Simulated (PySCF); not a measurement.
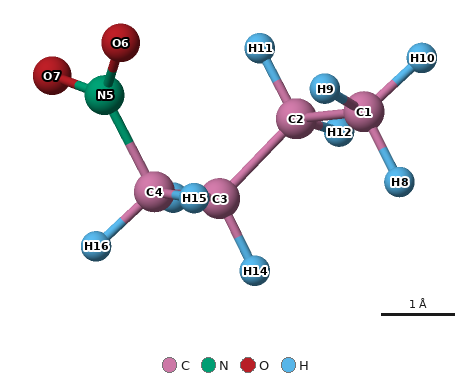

The input geometry of the first run (ball-and-stick view, seen at a tilt; atoms are numbered from 1 in the order of the input). Bond lengths as drawn: C–C 1.52 to 1.53 Å, C–H 1.10 Å, C–N 1.50 Å and N–O 1.21 Å.

**C4H9NO2: one change and its effect**

System: C4H9NO2.
Method of the first run: GIAO B97-D/pcSseg-1 NMR shielding, non-relativistic, gas phase (PySCF 2.14.0).

The geometry comes from this level: PBE0-D3(BJ)/def2-SVP. Text and figures count atoms from 1; the logs count them from 0 in places.

The input, the first run:
```
{"job": {"kind": "nmr", "xc": "B97-D", "basis": "pcSseg-1", "pop": false}, "charge": 0, "multiplicity": 1}
C     -1.693202     0.509196     0.649225
C     -0.895562    -0.767712     0.430769
C      0.045140    -0.734275    -0.770487
C      1.056816     0.397950    -0.747387
N      1.877377     0.335303     0.501570
O      1.820907     1.276812     1.258351
O      2.529354    -0.668517     0.672389
H     -2.255007     0.794404    -0.255494
H     -1.042184     1.352773     0.926295
H     -2.420451     0.383728     1.464952
H     -0.310851    -0.999297     1.338379
H     -1.581030    -1.620876     0.299278
H      0.592975    -1.686385    -0.842778
H     -0.532946    -0.626458    -1.704221
H      0.596163     1.392137    -0.757471
H      1.770254     0.310498    -1.578714
```

The first line tells a small driver script what to run in PySCF; the rest is the geometry in Å.

Command:
```bash
OMP_NUM_THREADS=1 python <driver script> task.json out
```

Hardware: 1 CPU thread, shared host.

Output (the first run):
```
coarse grid: 13160 points
cycle   1  E = -362.3073953884  dE =  9.841e-01  |g| = 1.268e+00  |ddm| = 3.535e+00
cycle   2  E = -361.3290753367  dE =  9.783e-01  |g| = 2.693e+00  |ddm| = 2.397e+00
cycle   3  E = -362.5964015895  dE = -1.267e+00  |g| = 2.160e-01  |ddm| = 1.721e+00
cycle   4  E = -362.6009276615  dE = -4.526e-03  |g| = 1.762e-01  |ddm| = 2.949e-01
cycle   5  E = -362.6048608818  dE = -3.933e-03  |g| = 1.236e-01  |ddm| = 1.761e-01
cycle   6  E = -362.6078280508  dE = -2.967e-03  |g| = 2.548e-02  |ddm| = 9.263e-02
cycle   7  E = -362.6079620568  dE = -1.340e-04  |g| = 4.035e-03  |ddm| = 2.093e-02
cycle   8  E = -362.6079656047  dE = -3.548e-06  |g| = 6.982e-04  |ddm| = 4.497e-03
final grid: 126592 points
cycle   9  E = -362.6825399100  dE = -1.288e-04  |g| = 1.163e-02  |ddm| = 4.586e-02
cycle  10  E = -362.6824694588  dE =  7.045e-05  |g| = 2.187e-02  |ddm| = 2.201e-02
cycle  11  E = -362.6825658663  dE = -9.641e-05  |g| = 4.289e-03  |ddm| = 1.470e-02
cycle  12  E = -362.6825689109  dE = -3.045e-06  |g| = 5.846e-04  |ddm| = 2.868e-03
cycle  13  E = -362.6825689588  dE = -4.787e-08  |g| = 4.138e-04  |ddm| = 6.668e-04
cycle  14  E = -362.6825689773  dE = -1.844e-08  |g| = 2.854e-04  |ddm| = 4.282e-04
cycle  15  E = -362.6825689937  dE = -1.641e-08  |g| = 3.101e-05  |ddm| = 2.091e-04
cycle  16  E = -362.6825689939  dE = -2.384e-10  |g| = 5.779e-06  |ddm| = 3.662e-05
converged SCF energy = -362.6825689939

GIAO shielding tensors (ppm)
atom      isotropic    diamagn.    paramagn.     s11        s22        s33       span
  0 C      165.841     247.465     -81.624    152.562    165.071    179.892     27.330
  1 C      157.032     247.536     -90.504    147.547    157.554    165.995     18.448
  2 C      146.128     248.244    -102.116    139.989    143.827    154.568     14.579
  3 C      105.142     250.094    -144.952     67.509     83.664    164.252     96.743
  4 N     -124.554     312.626    -437.180   -238.748   -179.369     44.455    283.203
  5 O     -336.748     398.644    -735.391   -717.085   -407.272    114.114    831.199
  6 O     -295.230     399.558    -694.788   -654.673   -405.626    174.610    829.283
  7 H       30.814      30.073       0.741     27.287     28.610     36.546      9.259
  8 H       29.959      31.199      -1.240     25.136     29.496     35.246     10.110
  9 H       30.240      28.367       1.873     26.190     27.613     36.915     10.725
 10 H       29.984      31.759      -1.775     26.191     29.246     34.516      8.325
 11 H       29.939      29.835       0.104     24.692     28.946     36.181     11.489
 12 H       28.957      30.477      -1.520     24.911     27.032     34.926     10.015
 13 H       29.994      30.905      -0.912     26.313     28.521     35.147      8.834
 14 H       27.105      31.769      -4.664     25.840     26.462     29.012      3.172
 15 H       27.288      28.995      -1.707     25.003     26.519     30.342      5.340
```

The second run used a changed input.

The two runs side by side:

| quantity | the first run | the second run |
| --- | --- | --- |
| outcome | converged | converged |
| total energy (hartree) | −362.682569 | −362.798979 |
| HOMO (eV) | −6.74 | −10.55 |
| LUMO (eV) | −2.75 | 0.13 |
| dipole moment (D) | 3.44 | 3.73 |
| shielding of C1 (ppm) | 165.8 | 172.1 |
| shielding of C2 (ppm) | 157.0 | 165.4 |
| shielding of C3 (ppm) | 146.1 | 154.4 |
| shielding of C4 (ppm) | 105.1 | 109.2 |
| shielding of N5 (ppm) | −124.6 | −158.0 |
| shielding of O6 (ppm) | −336.7 | −363.2 |
| shielding of O7 (ppm) | −295.2 | −322.7 |
| SCF iterations | 16 | 14 |
| basis functions | 164 | 164 |
| wall time (shared host) | 47 s | 35 s |

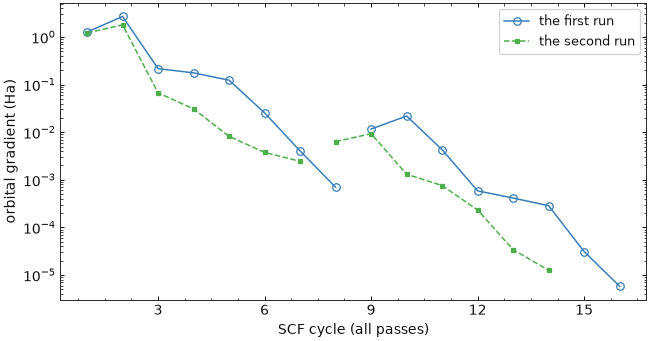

Convergence of the two runs: orbital gradient against the SCF cycle. A break in a curve parts two SCF passes (coarse and final grid). The first run takes 16 cycles in all, and the second run takes 14.

Which change of the input explains these differences?

The change (lines with − go, lines with + come):
```diff
-"xc": "B97-D"
+"xc": "wB97X-D"
```

The total energies belong to different methods, so their difference says nothing on which is more stable or more accurate. The HOMO goes from −6.74 to −10.55 eV. The LUMO goes from −2.75 to 0.13 eV. The dipole moment goes from 3.44 to 3.73 D. Of all shieldings, the largest change is that of N5, by −33.5 ppm. The functional changes from B97-D to wB97X-D. Exact exchange removes part of the self-interaction error of semilocal functionals, which pushes filled and empty levels apart. The SCF takes 14 iterations against 16.

Output (the second run):
```
coarse grid: 13160 points
cycle   1  E = -362.4652469104  dE =  1.343e+00  |g| = 1.213e+00  |ddm| = 3.432e+00
cycle   2  E = -362.2302238079  dE =  2.350e-01  |g| = 1.793e+00  |ddm| = 1.472e+00
cycle   3  E = -362.7331217802  dE = -5.029e-01  |g| = 6.709e-02  |ddm| = 8.386e-01
cycle   4  E = -362.7339340661  dE = -8.123e-04  |g| = 3.090e-02  |ddm| = 6.663e-02
cycle   5  E = -362.7341458144  dE = -2.117e-04  |g| = 8.159e-03  |ddm| = 2.596e-02
cycle   6  E = -362.7341630975  dE = -1.728e-05  |g| = 3.767e-03  |ddm| = 8.703e-03
cycle   7  E = -362.7341654206  dE = -2.323e-06  |g| = 2.440e-03  |ddm| = 3.801e-03
final grid: 126592 points
cycle   8  E = -362.7989691773  dE = -1.774e-04  |g| = 6.341e-03  |ddm| = 4.158e-02
cycle   9  E = -362.7989635253  dE =  5.652e-06  |g| = 9.281e-03  |ddm| = 1.088e-02
cycle  10  E = -362.7989781812  dE = -1.466e-05  |g| = 1.307e-03  |ddm| = 5.315e-03
cycle  11  E = -362.7989784173  dE = -2.361e-07  |g| = 7.582e-04  |ddm| = 1.304e-03
cycle  12  E = -362.7989785270  dE = -1.096e-07  |g| = 2.321e-04  |ddm| = 6.548e-04
cycle  13  E = -362.7989785371  dE = -1.008e-08  |g| = 3.409e-05  |ddm| = 1.728e-04
cycle  14  E = -362.7989785378  dE = -6.852e-10  |g| = 1.252e-05  |ddm| = 7.828e-05
converged SCF energy = -362.7989785378

GIAO shielding tensors (ppm)
atom      isotropic    diamagn.    paramagn.     s11        s22        s33       span
  0 C      172.133     247.740     -75.607    159.595    171.806    184.997     25.402
  1 C      165.428     247.373     -81.945    156.573    166.433    173.278     16.705
  2 C      154.354     248.014     -93.660    148.328    153.080    161.654     13.325
  3 C      109.221     249.693    -140.473     71.119     85.580    170.963     99.844
  4 N     -158.014     312.662    -470.676   -292.441   -238.837     57.234    349.675
  5 O     -363.181     398.362    -761.544   -764.368   -452.972    127.797    892.164
  6 O     -322.735     399.399    -722.133   -700.697   -450.660    183.153    883.850
  7 H       30.811      29.860       0.951     26.937     28.500     36.995     10.058
  8 H       30.016      30.800      -0.784     24.891     29.451     35.705     10.814
  9 H       30.222      28.365       1.857     25.814     27.361     37.491     11.677
 10 H       30.141      31.510      -1.369     26.073     29.181     35.169      9.096
 11 H       30.028      29.962       0.066     24.468     28.753     36.864     12.396
 12 H       29.009      30.432      -1.424     24.649     26.931     35.446     10.797
 13 H       30.114      30.830      -0.715     26.164     28.380     35.800      9.636
 14 H       27.162      31.268      -4.106     25.783     26.356     29.347      3.564
 15 H       27.337      28.953      -1.616     25.103     26.160     30.749      5.646
```
